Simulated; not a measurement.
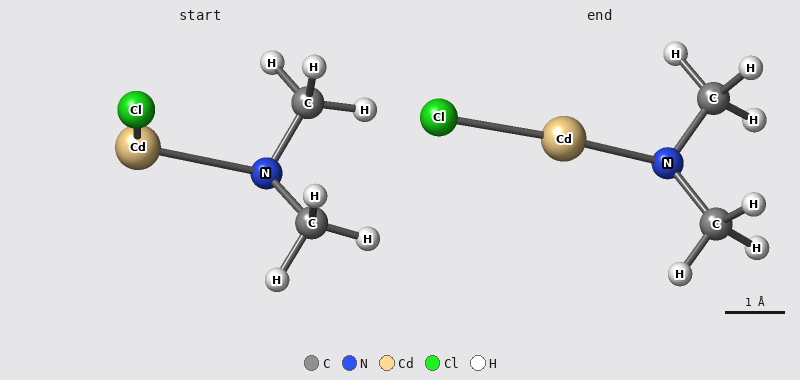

The structure of C2H6CdClN (coarse preliminary run) before (left) and after (right) a relaxation, at one scale.

The picture is a ball-and-stick view, seen at a tilt.

The start comes from a force field.

These are results of an electronic-structure code, RKS PBE-D4/def2-SVP, not measurements. Settings: force threshold 0.03 eV/Å; at most 200 steps.

### What changed between the two?

The energy falls by 39.157 eV in 13 geometry steps. The largest force component goes from 110 to 0.011 eV/Å. The largest move after the best rigid fit is that of the Cl atom, 1.67 Å. By element the largest moves are Cl 1.67 Å, H 0.68 Å, Cd 0.51 Å, N 0.39 Å, C 0.12 Å. Some distances before and after: Cd–Cl 1.311 → 2.300 Å, Cd–N 2.463 → 2.028 Å, C–H 1.155 → 1.110 Å, C–N 1.407 → 1.450 Å. Among the angles between lasting bonds that change: N–Cd–Cl 118.1° → 173.3°, C–N–Cd 109.0° → 118.1°, C–N–Cd 109.9° → 118.1°.

The run behind this (11 atoms in its input) took 23 s of wall time on 4 threads of Arm Neoverse V2. Launch command: `dft run in.yaml --threads 4 --pin off --events-out ev --progress --plain --max-ram 11315MiB`. The host was shared with other jobs. The program was a development build.
